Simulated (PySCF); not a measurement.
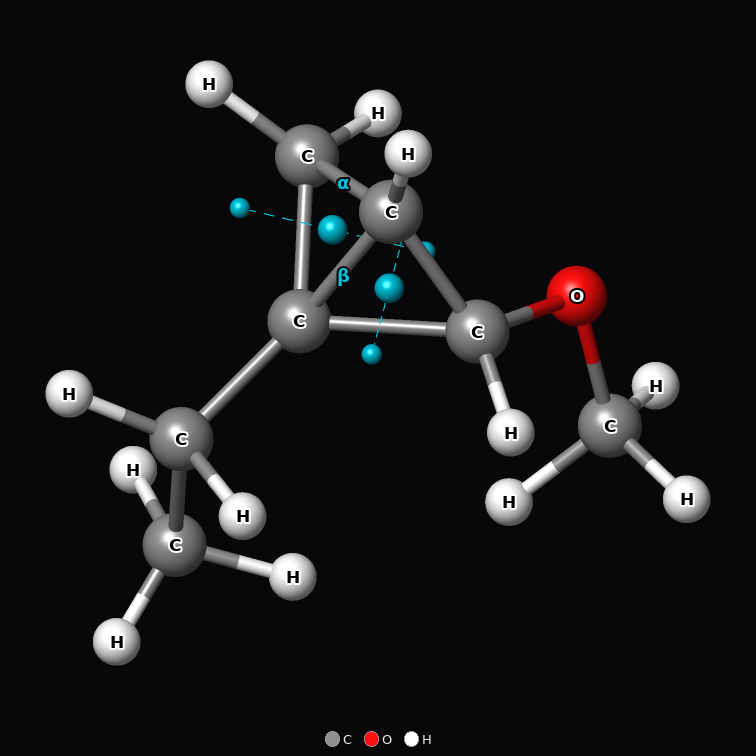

The small points mark where nucleus-independent chemical shifts (NICS) were computed: at the centre of each lettered ring and 1 Å above and below it. Geometry: a frame of a GFN2-xTB molecular-dynamics simulation, not a minimum. Level of theory: GIAO PBE0/pcSseg-1 NMR shielding, non-relativistic, gas phase (PySCF 2.14.0).

Give NICS(0), NICS(1) and the out-of-plane component NICS(1)zz for each ring (means of the two sides).

```
ring  members  NICS(0)  NICS(1)  NICS(1)zz
   α       C3    −41.1     −8.8      −23.2
   β       C3    −41.3    −10.2      −16.5
```

Values in ppm.

Time and hardware: the PBE0/pcSseg-1 NMR shielding run behind this (20 atoms in its input) took 51 s of wall time on one thread of Arm Neoverse N1, with a peak memory of 0.89 GiB. The host was shared with other jobs, which can slow a run.
